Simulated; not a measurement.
# AlInH6 (built on the sites of a database entry of AlH3): phonons and vibrational spectra, part 2 of 3

Aim: the vibrations of AlInH6 (built on the sites of a database entry of AlH3), their spectra, and whether the structure is stable.

DFT PBEsol, scalar-relativistic, plane waves, PAW.

So far. Step 4 (Tight relaxation): The largest force component left is 0.48 meV/Å and the pressure is 0.004 GPa, within the tolerances set. The cell now holds 9.55 Å³/atom. The relaxed cell has a = 4.606, c = 12.478 Å (conventional setting).

The structure was built from a prototype and need not be the compound's stable phase.

### Step 5. Linear response at the zone centre

The zone centre comes first: it holds the modes that light can see, as far as symmetry allows. The response to a homogeneous field gives the Born charges and the dielectric tensor, and its change with displacement the Raman tensors.

input.yaml reads:

```yaml
crystal:
  lattice:
    - [2.3028980635, 1.3295771717, 4.1594439441]
    - [-2.3028980635, 1.3295771717, 4.1594439441]
    - [0.0, -2.6591592788, 4.1594423665]
  atoms:
    - { symbol: Al, position: [0.0, 0.0, 0.0] }
    - { symbol: In, position: [0.5, 0.5, 0.5] }
    - { symbol: H, position: [0.9165814507, 0.6106356623, 0.2351242683] }
    - { symbol: H, position: [0.2351242683, 0.9165814507, 0.6106356623] }
    - { symbol: H, position: [0.6106356623, 0.2351242683, 0.9165814507] }
    - { symbol: H, position: [0.0834185493, 0.3893643377, 0.7648757317] }
    - { symbol: H, position: [0.7648757317, 0.0834185493, 0.3893643377] }
    - { symbol: H, position: [0.3893643377, 0.7648757317, 0.0834185493] }
kpoints:
  mp_grid: { grid: [9, 9, 9] }
hamiltonian:
  xc: pbesol
scf:
  occupations: { method: fixed }
output:
  eigenvalues: true
phonons:
  method: dfpt
  dielectric: true
  rigid_motions: translations
  raman: true
```

Started as:

```
$ dft run input.yaml --threads 8 --pin off --max-ram 14336MiB --backend cpu --events-out ev --progress --plain --runs-dir out
```

Numbers of over 12 decimals in the logs are rounded to 6 here.

The log of the run:

```text
[...]
Crystal: 8 atoms, lattice volume = 76.414 Å³
Basis set: ecut = 420 eV, 1513 PW (Γ), exchange–correlation on 72×72×72 points (8 copies of the dense FFT grid, shifted against one another)
Bands: 19, of which v1, the nominal top of the filled ones, is band 11 counted from 1 (10 counted from 0)
Symmetry: 6 space group operations
k-points: 365 of 729 (irreducible under 1 space group operation, time reversal used)
[...]
SCF iter   1: F=—  HF=-6142.452101 eV  |F-HF|=—  |Δ(HF+E_count)|=         —  Δρ=8.09e-3  dr2=4.10e-2  ethr=1.77e-3  ⟨swp⟩=4.9  Hψ=31223  notcnv=0  defer=2157
[...]
SCF iter   8: F=-6142.438160 eV  HF=-6142.438160 eV  |F-HF|=1.82e-12  |Δ(HF+E_count)|=  1.80e-10  Δρ=6.76e-8  dr2=4.15e-12  ethr=1.00e-12  ⟨swp⟩=11.6  Hψ=47051  notcnv=0
SCF 1 converged in 8 iterations: F = -6142.438160 eV  dr2 = 4.15e-12
[...]
NSCF: frozen V_eff on 25 k-points
DFPT response loops at Γ: preconditioner auto → Resta (q_TF=auto, 2.217 Å⁻¹)  ε∞=11.0 (no band partly filled); β = 1.00, the filter's whole step (`scf.mixing.beta` (0.50) is not read by the response loops at its default; to damp them type it under 1.00, their step now; it binds the ground state too); Broyden in place of MSR1
── the response to a field inside a basis, on 10×10×10 k-points: an SCF that follows is theirs, and a resumed run solves both again ──
Bands: 12, of which v1, the nominal top of the filled ones, is band 11 counted from 1 (10 counted from 0)
k-points: 170
[...]
Eigensolver: Dense (170 Hₖ)
SCF iter   1: F=—  HF=-6142.435475 eV  |F-HF|=—  |Δ(HF+E_count)|=         —  Δρ=2.18e-4  dr2=5.93e-6  ethr=1.00e-1
[...]
SCF iter   5: F=-6142.435485 eV  HF=-6142.435485 eV  |F-HF|=2.36e-11  |Δ(HF+E_count)|=  5.51e-10  Δρ=2.74e-7  dr2=6.91e-11  ethr=1.40e-11
SCF 1 converged in 5 iterations: F = -6142.435485 eV  dr2 = 6.91e-11
[...]
SCF converged after 8 iterations
Free energy (F): -6142.438160 eV
[...]
Internal energy: -6142.438160 eV  (E = F + TS)
E sigma→0 (E₀):  -6142.438160 eV
Fermi energy:    3.193082 eV
[...]
--- Band table (eV; the first three rows and the last of 365) ---
  k-point 0: bands = [... 7 lower, 0.9880, 0.9880, 3.1931, 3.1931, 3.6847, 7.8957, 7.8957, 8.6482, ... 4 higher]
  k-point 1: bands = [... 7 lower, 0.5539, 0.9696, 2.9494, 3.0933, 4.0720, 7.6854, 7.9360, 8.8590, ... 4 higher]
  k-point 2: bands = [... 7 lower, 0.5172, 0.9462, 2.4283, 2.7748, 4.7494, 7.1641, 8.0174, 8.7516, ... 4 higher]
  k-point 364: bands = [... 7 lower, 0.3314, 0.8380, 1.6451, 2.3039, 5.8237, 6.4169, 9.0765, 10.4801, ... 4 higher]
--- Phonons (Γ-DFPT): 7 representative perturbations + reference, on 365 of 729 k-points (Σ response iterations 23) ---
  k mesh reduced under 1 symmetry operation, with k and −k counted as one. Each operation leaves every solved perturbation unchanged. A smaller set is not considered because the run solves the response to a homogeneous field
  ASR residual: 4.935e-5 → 0.000e0 eV/Å²; symmetrization residual: 1.486e-4 eV/Å²
  ASR residual per site (eV/Å²): 2.32e-5 4.94e-5 1.53e-5 1.54e-5 1.53e-5 1.53e-5 1.54e-5 1.53e-5
  Γ frequencies (cm⁻¹): 0.00 0.00 0.00 177.17 177.17 228.77 452.16 455.14 455.14 521.69 521.69 743.44 784.85 791.72 791.72 899.68 942.37 942.37 1190.54 1190.54 1485.02 1528.50 1528.50 1771.14
  ε∞ (high-frequency dielectric tensor):
        5.803593    -0.000000    -0.000000
       -0.000000     5.803593    -0.000000
       -0.000000    -0.000000     6.274060
  ε⁰ (static dielectric tensor: ions relaxed, cell fixed):
       18.463075     0.000000     0.000000
        0.000000    18.463075    -0.000002
        0.000000    -0.000002    23.205286
  ε⁰ − ε∞ (ionic part):
       12.659482     0.000000     0.000000
        0.000000    12.659482    -0.000002
        0.000000    -0.000002    16.931226
  softest optical mode at Γ: 177.17 cm⁻¹; the repairs (sum rule, projections) moved no ω² at Γ by more than (31.14 cm⁻¹)²
  Born effective charges Z* (e; rows j = field, columns β = displacement):
    site 0:
         2.71032    0.97821    0.00000
        -0.97821    2.71032   -0.00000
        -0.00000   -0.00000    3.16053
    site 1:
         3.08509   -0.58253   -0.00000
         0.58253    3.08509   -0.00000
         0.00000   -0.00000    3.31484
    site 2:
        -0.67535   -0.06336   -0.01427
         0.06854   -1.25645   -0.48929
         0.05094   -0.49136   -1.07923
    site 3:
        -1.10893   -0.31887    0.43087
        -0.18697   -0.82287    0.23229
         0.40007    0.28979   -1.07923
    site 4:
        -1.11342    0.18438   -0.41660
         0.31628   -0.81838    0.25700
        -0.45100    0.20157   -1.07923
    site 5:
        -0.67535   -0.06336   -0.01427
         0.06854   -1.25645   -0.48929
         0.05094   -0.49136   -1.07923
    site 6:
        -1.10893   -0.31887    0.43087
        -0.18697   -0.82287    0.23229
         0.40007    0.28979   -1.07923
    site 7:
        -1.11342    0.18438   -0.41660
         0.31628   -0.81838    0.25700
        -0.45100    0.20157   -1.07923
  Z* charge neutrality: 1.503e-3 e pre-enforcement
  solved inside a basis spanned on kpoints, on 10×10×10 k-points transformed towards the longest dipole: ε∞ is read to err by 2.2e-2, Z* by 1.5e-2 e (field_mesh: kpoints solves on kpoints); Z* is corrected for what the basis lacks
  Raman tensors (in the event stream and the table raman_tensors.tsv): an entry may err by 6.7e-1 Å², one of the second-order susceptibility by 3.0e-19 pm/V (basis, points and sum rule); their sum over the sites missed zero by 8.882e-16 Å² ahead of its enforcement
  optical modes at Γ without the LO–TO term, one row a degenerate level:
      ω (cm⁻¹)  modes    IR ((D/Å)²/amu)  static Raman (Å⁴/amu)  depolarisation
        177.17      2            15.0699                 0.0000               —
        228.77      1             7.1999                 0.0000               —
        452.16      1            85.5446                 0.0000               —
        455.14      2             0.0000               332.2465           0.750
        521.69      2            52.9294                 0.0000               —
        743.44      1             0.0000               706.0557           0.201
        784.85      1             0.0000              4526.7762           0.005
        791.72      2           102.5098                 0.0000               —
        899.68      1             0.0873                 0.0000               —
        942.37      2             0.0000               659.0506           0.750
       1190.54      2             0.0000              1761.7301           0.750
       1485.02      1           111.3776                 0.0000               —
       1528.50      2           161.1796                 0.0000               —
       1771.14      1             0.0000                18.7855           0.441
  optical modes at Γ + LO–TO along q̂ = [1.0000, 0.0000, 0.0000]:
      ω (cm⁻¹)  modes    IR ((D/Å)²/amu)  static Raman (Å⁴/amu)  depolarisation
        177.17      1             7.5349                 0.0000               —
        219.40      1             1.5691                 0.0000               —
        228.77      1             7.1999                 0.0000               —
        452.16      1            85.5446                 0.0000               —
        455.14      2             0.0000               332.2465           0.750
        521.69      1            26.4647                 0.0000               —
        581.48      1             6.3597                 0.0000               —
        743.44      1             0.0000               706.0557           0.201
        784.85      1             0.0000              4526.7762           0.005
        791.72      1            51.2549                 0.0000               —
        899.68      1             0.0873                 0.0000               —
        933.36      1            44.0906                 0.0000               —
        942.37      2             0.0000               659.0506           0.750
       1190.54      2             0.0000              1761.7301           0.750
       1485.02      1           111.3776                 0.0000               —
       1528.50      1            80.5898                 0.0000               —
       1675.37      1           113.8249                 0.0000               —
       1771.14      1             0.0000                18.7855           0.441
  optical modes at Γ + LO–TO along q̂ = [0.0000, 1.0000, 0.0000]:
      ω (cm⁻¹)  modes    IR ((D/Å)²/amu)  static Raman (Å⁴/amu)  depolarisation
        177.17      1             7.5349                 0.0000               —
        219.40      1             1.5691                 0.0000               —
        228.77      1             7.1999                 0.0000               —
        452.16      1            85.5446                 0.0000               —
        455.14      2             0.0000               332.2465           0.750
        521.69      1            26.4647                 0.0000               —
        581.48      1             6.3597                 0.0000               —
        743.44      1             0.0000               706.0557           0.201
        784.85      1             0.0000              4526.7762           0.005
        791.72      1            51.2549                 0.0000               —
        899.68      1             0.0873                 0.0000               —
        933.36      1            44.0906                 0.0000               —
        942.37      2             0.0000               659.0506           0.750
       1190.54      2             0.0000              1761.7301           0.750
       1485.02      1           111.3776                 0.0000               —
       1528.50      1            80.5898                 0.0000               —
       1675.37      1           113.8249                 0.0000               —
       1771.14      1             0.0000                18.7855           0.441
  optical modes at Γ + LO–TO along q̂ = [0.0000, 0.0000, 1.0000]:
      ω (cm⁻¹)  modes    IR ((D/Å)²/amu)  static Raman (Å⁴/amu)  depolarisation
        177.17      2            15.0699                 0.0000               —
        246.16      1             0.4608                 0.0000               —
        455.14      2             0.0000               332.2465           0.750
        521.69      2            52.9294                 0.0000               —
        717.67      1            52.6149                 0.0000               —
        743.44      1             0.0000               706.0557           0.201
        784.85      1             0.0000              4526.7762           0.005
        791.72      2           102.5098                 0.0000               —
        899.99      1             0.1862                 0.0000               —
        942.37      2             0.0000               659.0506           0.750
       1190.54      2             0.0000              1761.7301           0.750
       1528.50      2           161.1796                 0.0000               —
       1671.63      1           150.9476                 0.0000               —
       1771.14      1             0.0000                18.7855           0.441
```

Run time: 3 min. Hardware: 8 threads of Arm Neoverse V2, shared host; peak memory 2.3 GiB.

Numbers from this step:

| Item | Value |
| --- | --- |
| sum-rule residual before enforcement | 4.94e-5 eV/Å² |
| miss of the charge sum rule | 0.001503 e |
| estimated error of the dielectric tensor | 0.02152 |
| estimated error of the Born charges | 0.01533 e |
| point group | -3 |
| highest optical mode at the zone centre (no LO-TO term) | 1771 cm⁻¹ |
| lowest optical zone-centre mode | 177.2 cm⁻¹ |
| mean high-frequency dielectric constant | 5.960 |
| largest Born charge (third of the trace) | 3.162 e |
| mean static dielectric constant | 20.04 |
| top of the zone-centre spectrum with the field | 1771 cm⁻¹ |

Without the LO-TO term. Patterns of degenerate modes are one choice out of their space. The modes at Γ (shares of kinetic energy by element, %):

| mode | frequency (cm⁻¹) | symmetry | Al % | In % | H % |
| --- | --- | --- | --- | --- | --- |
| 1 | 0.0 | acoustic | 18 | 78 | 4 |
| 2 | 0.0 | acoustic | 18 | 78 | 4 |
| 3 | 0.0 | acoustic | 18 | 78 | 4 |
| 4 | 177.2 | Eu | 67 | 21 | 12 |
| 5 | 177.2 | Eu | 67 | 21 | 12 |
| 6 | 228.8 | Au | 60 | 21 | 18 |
| 7 | 452.2 | Au | 17 | 0 | 83 |
| 8 | 455.1 | Eg | 0 | 0 | 100 |
| 9 | 455.1 | Eg | 0 | 0 | 100 |
| 10 | 521.7 | Eu | 5 | 0 | 95 |
| 11 | 521.7 | Eu | 5 | 0 | 95 |
| 12 | 743.4 | Ag | 0 | 0 | 100 |
| 13 | 784.9 | Ag | 0 | 0 | 100 |
| 14 | 791.7 | Eu | 8 | 1 | 91 |
| 15 | 791.7 | Eu | 8 | 1 | 91 |
| 16 | 899.7 | Au | 3 | 1 | 96 |
| 17 | 942.4 | Eg | 0 | 0 | 100 |
| 18 | 942.4 | Eg | 0 | 0 | 100 |
| 19 | 1190.5 | Eg | 0 | 0 | 100 |
| 20 | 1190.5 | Eg | 0 | 0 | 100 |
| 21 | 1485.0 | Au | 1 | 0 | 99 |
| 22 | 1528.5 | Eu | 1 | 0 | 99 |
| 23 | 1528.5 | Eu | 1 | 0 | 99 |
| 24 | 1771.1 | Ag | 0 | 0 | 100 |

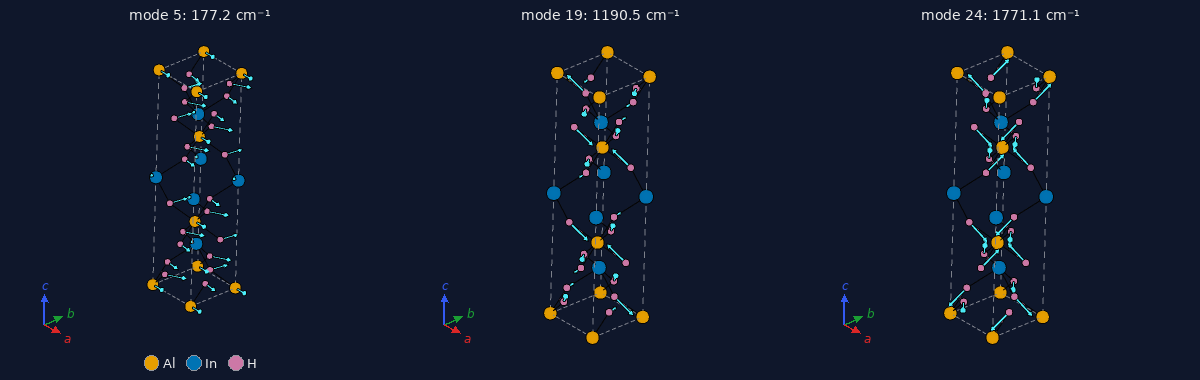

Displacement patterns of modes 5, 19 and 24 at Γ; arrows are exaggerated. Some periodic images of atoms are drawn too.

Optical modes at the zone centre, without and with the macroscopic field of the longitudinal modes; each column is sorted by frequency, so a row need not hold one and the same mode. Modes with and without the field, by row:

| rank among optical modes | no field (cm⁻¹) | q along (1, 0, 0) (cm⁻¹) | q along (0, 0, 1) (cm⁻¹) |
| --- | --- | --- | --- |
| 1 | 177.2 | 177.2 | 177.2 |
| 2 | 177.2 | 219.4 | 177.2 |
| 3 | 228.8 | 228.8 | 246.2 |
| 4 | 452.2 | 452.2 | 455.1 |
| 5 | 455.1 | 455.1 | 455.1 |
| 6 | 455.1 | 455.1 | 521.7 |
| 7 | 521.7 | 521.7 | 521.7 |
| 8 | 521.7 | 581.5 | 717.7 |
| 9 | 743.4 | 743.4 | 743.4 |
| 10 | 784.9 | 784.9 | 784.9 |
| 11 | 791.7 | 791.7 | 791.7 |
| 12 | 791.7 | 899.7 | 791.7 |
| 13 | 899.7 | 933.4 | 900 |
| 14 | 942.4 | 942.4 | 942.4 |
| 15 | 942.4 | 942.4 | 942.4 |
| 16 | 1190 | 1190 | 1190 |
| 17 | 1190 | 1190 | 1190 |
| 18 | 1485 | 1485 | 1528 |
| 19 | 1528 | 1528 | 1528 |
| 20 | 1528 | 1675 | 1672 |
| 21 | 1771 | 1771 | 1771 |

Born charge (rows field, columns displacement) (e), principal values of the symmetric part by kind of site:

| atom | atoms with these values | low | middle | high | mean |
| --- | --- | --- | --- | --- | --- |
| Al1 | 1 | 2.71 | 2.71 | 3.16 | 2.86 |
| In2 | 1 | 3.09 | 3.09 | 3.31 | 3.16 |
| H3 | 6 | -1.67 | -0.69 | -0.66 | -1.00 |

In full for H3:

```
-0.68 -0.06 -0.01
 0.07 -1.26 -0.49
 0.05 -0.49 -1.08
```

High-frequency dielectric tensor:

```
5.80 0.00 0.00
0.00 5.80 0.00
0.00 0.00 6.27
```

Static dielectric tensor (ions relaxed, fixed cell):

```
18.46  0.00  0.00
 0.00 18.46  0.00
 0.00  0.00 23.21
```

Transverse modes. Lines of the infrared spectrum (strongest = 100):

| position (cm⁻¹) | label | relative intensity |
| --- | --- | --- |
| 177 | Eu | 9.3 |
| 229 | Au | 4.5 |
| 452 | Au | 53 |
| 455 | Eg | 0.0 |
| 522 | Eu | 33 |
| 743 | Ag | 0.0 |
| 785 | Ag | 0.0 |
| 792 | Eu | 64 |
| 900 | Au | 0.1 |
| 942 | Eg | 0.0 |
| 1190 | Eg | 0.0 |
| 1485 | Au | 69 |
| 1528 | Eu | 100 |
| 1771 | Ag | 0.0 |

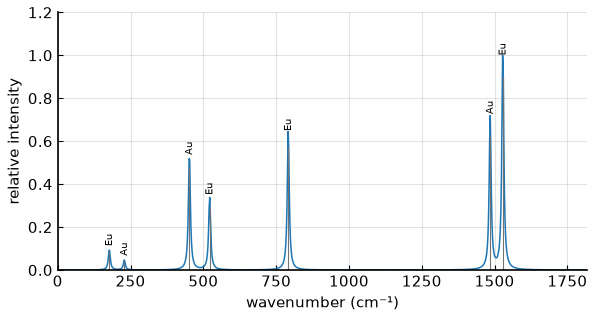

The infrared spectrum, broadened with Lorentzians of width 8 cm⁻¹; bars mark the lines.

Activity x (w_L - w)^4 (n + 1)/w, 532 nm, 300 K; the tensors are static ones, while 532 nm light lies above the computed direct gap, where resonance would change the heights; modes without the macroscopic field alone. Lines of the Raman spectrum (strongest = 100):

| position (cm⁻¹) | label | relative intensity |
| --- | --- | --- |
| 177 | Eu | 0.0 |
| 229 | Au | 0.0 |
| 452 | Au | 0.0 |
| 455 | Eg | 15 |
| 522 | Eu | 0.0 |
| 743 | Ag | 17 |
| 785 | Ag | 100 |
| 792 | Eu | 0.0 |
| 900 | Au | 0.0 |
| 942 | Eg | 12 |
| 1190 | Eg | 23 |
| 1485 | Au | 0.0 |
| 1528 | Eu | 0.0 |
| 1771 | Ag | 0.1 |

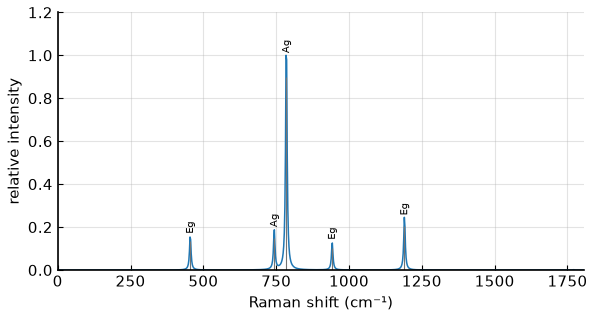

The Raman spectrum, broadened with Lorentzians of width 6 cm⁻¹; bars mark the lines.

Before it was imposed, the acoustic sum rule was missed by 4.9e-5 eV/Å² and the charge sum rule by 0.0015 e. Small misses are needed for a sound result but don't prove that mesh and cutoff are converged. The lowest optical mode is real, 177 cm⁻¹.

[end of part 2 of 3]

[Logs are printed without paths, hosts, clocks, repeated set-up lines and the standing remarks that a program may print on its own settings, such as how far it seeks lower states.]

[Hosts, paths, dates, database ids (printed as entryN), source tags and the programs' standing remarks are cut or masked in the printed files.]
